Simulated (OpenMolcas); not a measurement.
**Run report: FeN2H4, single-point calculation (part 1 of 2)**

- system: FeN2H4 (Fe(NH2)2), multiplicity 5
- method: NEVPT2/ANO-RCC-VDZ, DKH2 (OpenMolcas 26.06)

The geometry comes from this level: GFN2-xTB.

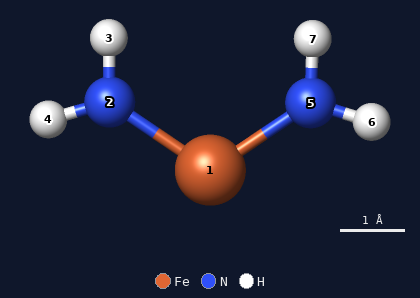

**Figure 1.** The structure as given in the input (ball-and-stick view, seen on its broad side; atoms are numbered from 1 in the order of the input). Sticks mark near contacts. Bond lengths as drawn: Fe–N 1.93 Å and H–N 1.01 to 1.02 Å.

Input file
```
* FeH4N2 NEVPT2
>>> EXPORT MOLCAS_PRINT=2

&GATEWAY
 COORD
 7
 angstrom
 Fe       0.276740      -1.093610      -0.060470
 N        0.049410      -0.135840       1.594330
 H       -0.208060       0.845870       1.663910
 H        0.153060      -0.452380       2.552510
 N       -0.024480       0.029630      -1.596210
 H        0.037460      -0.206060      -2.581110
 H       -0.284130       1.012380      -1.572950
 BASIS=ANO-RCC-VDZ
 GROUP=NoSym

&SEWARD

&RASSCF
 FILEORB=$CurrDir/step2.RasOrb
 SPIN=5
 NACTEL=12 0 0
 INACTIVE=16
 RAS2=8
 ORBLISTING=NoCore
 ORBAPPEAR=Compact

&CASPT2
 SC-NEVPT2
```

Launched with:
```bash
export MOLCAS_MEM=1860
pymolcas step10.input > step10.log
```

The program's output
```
--- Start Module: gateway ---

                                              &GATEWAY

                       available to each process: 1.9 GB of memory, 1 thread

++    Symmetry information:
      ---------------------

                    Character Table for C1

                             E
                    a        1  x, y, xy, Rz, z, xz, Ry, yz, Rx, I
--

++    Basis set information:
      ----------------------

      Basis set label: FE.ANO-RCC...5S4P2D.

      Electronic valence basis set:
      ------------------
      Associated Effective Charge  26.000000 au
      Associated Actual Charge     26.000000 au
      Nuclear Model: Point charge

      Shell  nPrim  nBasis  Cartesian Spherical Contaminant
         s      21       5        X
         p      15       4        X
         d      10       2                 X

      Basis set label: N.ANO-RCC...3S2P.

      Electronic valence basis set:
      ------------------
      Associated Effective Charge   7.000000 au
      Associated Actual Charge      7.000000 au
      Nuclear Model: Point charge

      Shell  nPrim  nBasis  Cartesian Spherical Contaminant
         s      14       3        X
         p       9       2        X

      Basis set label: H.ANO-RCC...2S.

      Electronic valence basis set:
      ------------------
      Associated Effective Charge   1.000000 au
      Associated Actual Charge      1.000000 au
      Nuclear Model: Point charge

      Shell  nPrim  nBasis  Cartesian Spherical Contaminant
         s       8       2        X

      Basis set label: N.ANO-RCC...3S2P.

      Electronic valence basis set:
      ------------------
      Associated Effective Charge   7.000000 au
      Associated Actual Charge      7.000000 au
      Nuclear Model: Point charge

      Shell  nPrim  nBasis  Cartesian Spherical Contaminant
         s      14       3        X
         p       9       2        X

      Basis set label: H.ANO-RCC...2S.

      Electronic valence basis set:
      ------------------
      Associated Effective Charge   1.000000 au
      Associated Actual Charge      1.000000 au
      Nuclear Model: Point charge

      Shell  nPrim  nBasis  Cartesian Spherical Contaminant
         s       8       2        X
--

++    Molecular structure info:
      -------------------------

                    ************************************************
                    **** Cartesian Coordinates / bohr, angstrom ****
                    ************************************************

     Center  Label                x              y              z                     x              y              z
        1      FE1              0.522963      -2.066623      -0.114272              0.276740      -1.093610      -0.060470
        2      N2               0.093371      -0.256700       3.012847              0.049410      -0.135840       1.594330
        3      H3              -0.393176       1.598463       3.144334             -0.208060       0.845870       1.663910
        4      H4               0.289241      -0.854874       4.823545              0.153060      -0.452380       2.552510
        5      N5              -0.046260       0.055993      -3.016400             -0.024480       0.029630      -1.596210
        6      H6               0.070789      -0.389397      -4.877591              0.037460      -0.206060      -2.581110
        7      H7              -0.536928       1.913121      -2.972445             -0.284130       1.012380      -1.572950

                    ***************************************
                    *    InterNuclear Distances / bohr    *
                    ***************************************

               1 FE1           2 N2            3 H3            4 H4            5 N5            6 H6
    1 FE1      0.000000
    2 N2       3.638577        0.000000
    3 H3       4.989056        1.922407        0.000000
    4 H4       5.089695        1.916978        3.050296        0.000000
    5 N5       3.640311        6.038964        6.360362        7.899808        0.000000
    6 H6       5.070183        7.891586        8.277568        9.714753        1.917317        0.000000
    7 H7       5.013072        6.397587        6.126554        8.313953        1.921357        3.049671

               7 H7
    7 H7       0.000000

                    *******************************************
                    *    InterNuclear Distances / angstrom    *
                    *******************************************

               1 FE1           2 N2            3 H3            4 H4            5 N5            6 H6
    1 FE1      0.000000
    2 N2       1.925452        0.000000
    3 H3       2.640095        1.017294        0.000000
    4 H4       2.693351        1.014421        1.614147        0.000000
    5 N5       1.926369        3.195682        3.365759        4.180399        0.000000
    6 H6       2.683026        4.176048        4.380300        5.140826        1.014601        0.000000
    7 H7       2.652803        3.385457        3.242033        4.399554        1.016738        1.613816

               7 H7
    7 H7       0.000000

                    **************************************
                    *    Valence Bond Angles / degree    *
                    **************************************
                          Atom centers                 Phi
                      3 H3       2 N2       4 H4       105.21
                      6 H6       5 N5       7 H7       105.21
--

            Nuclear Potential Energy            148.48137335 au

--- Stop Module: gateway /rc=_RC_ALL_IS_WELL_ ---

--- Start Module: seward ---

                                              &SEWARD

                       available to each process: 1.9 GB of memory, 1 thread

               SEWARD will generate:
                  Multipole Moment integrals up to order  2
                  Kinetic Energy integrals
                  Nuclear Attraction integrals (point charge)
                  One-Electron Hamiltonian integrals
                  Velocity integrals
                  Relativistic Douglas-Kroll-Hess integrals:
                    - Parametrization         : EXP
                    - DKH order of Hamiltonian: 2
                    - DKH order of Properties : 0
                         - multipole moment operators
                         - electric potential operators
                         - contact operators
                  Orbital angular momentum around (  0.3335  -1.3200  -0.0719 )
                  Velocity quadrupole around (  0.3335  -1.3200  -0.0719 )
                  Atomic mean-field integrals
                  Two-Electron Repulsion integrals

                   Integrals are discarded if absolute value <: 1.00E-14
                   Integral cutoff threshold is set to       <: 1.00E-16

            Nuclear Potential Energy            148.48137335 au

      Basis set specifications :
      Symmetry species         a
      Basis functions           53

--- Stop Module: seward /rc=_RC_ALL_IS_WELL_ ---
--- Module seward spent 2 seconds ---

--- Start Module: rasscf ---

                                              &RASSCF

                       available to each process: 1.9 GB of memory, 1 thread

      Header of the ONEINT file:
      --------------------------

      OrdInt status: non-squared

      Cartesian coordinates in angstrom:
      -----------------------------------------------------
      No.  Label        X            Y            Z
      -----------------------------------------------------
       1   FE1        0.27674000  -1.09361000  -0.06047000
       2   N2         0.04941000  -0.13584000   1.59433000
       3   H3        -0.20806000   0.84587000   1.66391000
       4   H4         0.15306000  -0.45238000   2.55251000
       5   N5        -0.02448000   0.02963000  -1.59621000
       6   H6         0.03746000  -0.20606000  -2.58111000
       7   H7        -0.28413000   1.01238000  -1.57295000
      -----------------------------------------------------
      Nuclear repulsion energy =  148.48137335

++    Wave function specifications:
      -----------------------------

      Number of closed shell electrons          32
      Number of electrons in active shells      12
      Max number of holes in RAS1 space          0
      Max nr of electrons in RAS3 space          0
      Number of inactive orbitals               16
      Number of active orbitals                  8
      Number of secondary orbitals              29
      Spin quantum number                      2.0
      State symmetry                             1
--

++    Orbital specifications:
      -----------------------

      Symmetry species                           1
                                                 a
      Frozen orbitals                            0
      Inactive orbitals                         16
      Active orbitals                            8
      RAS1 orbitals                              0
      RAS2 orbitals                              8
      RAS3 orbitals                              0
      Secondary orbitals                        29
      Deleted orbitals                           0
      Number of basis functions                 53
--

++    CI expansion specifications:
      ----------------------------

      Number of CSFs                            70
      Number of determinants                    70
      Number of root(s) required                 1
      Root chosen for geometry opt.              1
      CI root used                               1

      highest root included in the CI            1
      max. size of the explicit Hamiltonian     70
--

++    Optimization specifications:
      ----------------------------

      RASSCF algorithm: Conventional
      Maximum number of macro iterations       200
      Maximum number of SX iterations          100
      Threshold for RASSCF energy            1.000E-08
      Threshold for max MO rotation          1.000E-01
      Threshold for max BLB element          1.000E-04
      Level shift parameter                  5.000E-01
      Make Quasi-Newton update
--

      The MO-coefficients are taken from the file:
      step2.RasOrb
      Title: RASSCF average (pseudo-natural) orbitals

      Total molecular charge    0.00

      ************************************************************************************************************************
      *                                            Wave function control section                                             *
      ************************************************************************************************************************

                                         RASSCF iterations: Energy and convergence statistics
                                         ----------------------------------------------------

          iter iter root      energy       change     param      element    value   shift minimum  type update hh:mm:ss
 Nr of preliminary CI iterations:   1
      Total energies have been shifted. Add                -1000.00 au
        1   1   74    1  -382.54668198    0.00E+00   5.93E-02   11  51 1 -1.01E-01*  0.24   0.00    SX    NO    0:00:00
        2   1   36    1  -382.59419711   -4.75E-02* -2.72E-02   10  52 1  1.24E-01*  0.32   0.00    SX    NO    0:00:00
        3   1   38    1  -382.59849443   -4.30E-03* -7.90E-02   10  52 1 -6.92E-02*  0.26   0.00    SX    NO    0:00:00
        4   1   38    1  -382.60104169   -2.55E-03*  3.35E-02   10  52 1  3.96E-02*  0.31   0.00    SX    NO    0:00:00
        5   1   34    1  -382.60182558   -7.84E-04*  3.48E-02   11  51 1 -2.71E-02*  0.28   0.62    QN   YES    0:00:00
        6   1   37    1  -382.60232869   -5.03E-04* -8.60E-02   11  51 1 -4.17E-03*  0.29   1.28    QN   YES    0:00:00
        7   1   40    1  -382.60244404   -1.15E-04* -8.94E-02   16  25 1 -1.17E-03*  0.29   2.50    LS   YES    0:00:00
        8   1   37    1  -382.60261005   -1.66E-04* -9.17E-02   11  51 1  2.79E-03*  0.29   2.50    LS   YES    0:00:00
        9   1   37    1  -382.60284887   -2.39E-04*  6.80E-02   11  51 1  6.60E-03*  0.29   2.50    QN   YES    0:00:00
       10   1   33    1  -382.60277325    7.56E-05* -1.80E-01*  11  51 1  7.39E-03*  0.30  -0.50    SX   YES    0:00:00
       11   1   34    1  -382.60358461   -8.11E-04*  5.01E-01*  11  51 1  2.71E-03*  0.29  -0.50    SX   YES    0:00:00
       12   1   34    1  -382.60740687   -3.82E-03* -2.85E-01*  11  22 1  2.36E-03*  0.28   0.00    SX    NO    0:00:00
       13   1   28    1  -382.61047146   -3.06E-03* -2.47E-01*  11  22 1  4.40E-03*  0.27   2.12    QN   YES    0:00:00
       14   1   29    1  -382.61285230   -2.38E-03*  1.60E-01*   3  22 1 -6.19E-03*  0.26   1.59    QN   YES    0:00:00
       15   1   25    1  -382.61370522   -8.53E-04*  1.33E-01*   3  22 1 -6.44E-03*  0.25   1.87    QN   YES    0:00:00
       16   1   26    1  -382.61428883   -5.84E-04*  1.19E-01*   3  22 1 -5.14E-03*  0.25   2.50    SX   YES    0:00:00
       17   1   23    1  -382.61524729   -9.58E-04*  1.03E-01*  11  22 1  3.46E-03*  0.24   2.30    LS   YES    0:00:00
       18   1   23    1  -382.61566650   -4.19E-04*  1.52E-01*  20  53 1  4.69E-03*  0.24   1.56    QN   YES    0:00:00
       19   1   22    1  -382.61600114   -3.35E-04* -6.06E-02   11  22 1  2.04E-03*  0.24   1.29    QN   YES    0:00:00
       20   1   20    1  -382.61604760   -4.65E-05*  4.70E-03   17  51 1 -1.51E-03*  0.24   0.94    QN   YES    0:00:00
       21   1   17    1  -382.61605135   -3.75E-06* -1.38E-03   11  37 1  2.45E-04*  0.24   0.99    QN   YES    0:00:00
       22   1   15    1  -382.61605173   -3.74E-07* -1.21E-03   18  52 1  7.40E-05   0.24   1.49    QN   YES    0:00:00
       23   1   14    1  -382.61605184   -1.16E-07*  5.84E-04    3  22 1 -5.73E-05   0.24   1.23    QN   YES    0:00:00
       24   1   13    1  -382.61605187   -2.46E-08*  2.08E-04   11  37 1 -3.05E-05   0.24   1.47    QN   YES    0:00:00
       25   1   11    1  -382.61605187   -7.22E-09  -3.82E-05   11  37 1 -1.60E-05   0.24   1.17    QN   YES    0:00:00
      Convergence after 25 iterations
       26   1   11    1  -382.61605187   -8.88E-10  -3.82E-05    8  44 1  5.90E-06   0.24   1.17    QN   YES    0:00:00

      ************************************************************************************************************************
                                                      Wave function printout:
                       occupation of active orbitals, and spin coupling of open shells (u,d: Spin up or down)
      ************************************************************************************************************************

      Note: transformation to natural orbitals
      has been made, which may change the order of the CSFs.

      printout of CI-coefficients larger than  0.05 for root  1
      energy=   -1382.616052
      conf/sym  11111111     Coeff  Weight
             8  22u2uu2u   0.99843 0.99686

      Natural orbitals and occupation numbers for root  1
      sym 1:   1.998201   1.998326   1.000747   1.997195   1.002065   1.001810   1.999999   1.001658

      ************************************************************************************************************************
      *                                                    Final results                                                     *
      ************************************************************************************************************************

++    Final optimization conditions:
      ------------------------------

      Average CI energy                           -1382.61605187
      RASSCF energy for state  1                  -1382.61605187
      Super-CI energy                                -0.00000000
      RASSCF energy change                           -0.00000000
      Max change in MO coefficients              -3.119E-05
      Max non-diagonal density matrix element    -3.819E-05
      Maximum BLB matrix element                  5.899E-06
      (orbital pair   8,  44 in symmetry   1)
      Norm of electronic gradient            2.123E-05
--

      Final state energy(ies):
      ------------------------

::    RASSCF root number  1 Total energy:  -1382.61605187

++    Molecular orbitals:
      -------------------
```

The OpenMolcas run behind this (7 atoms in its input) took 7.5 s (wall time) on one thread of Arm Neoverse V2. The host was shared with other jobs, which can slow a run.
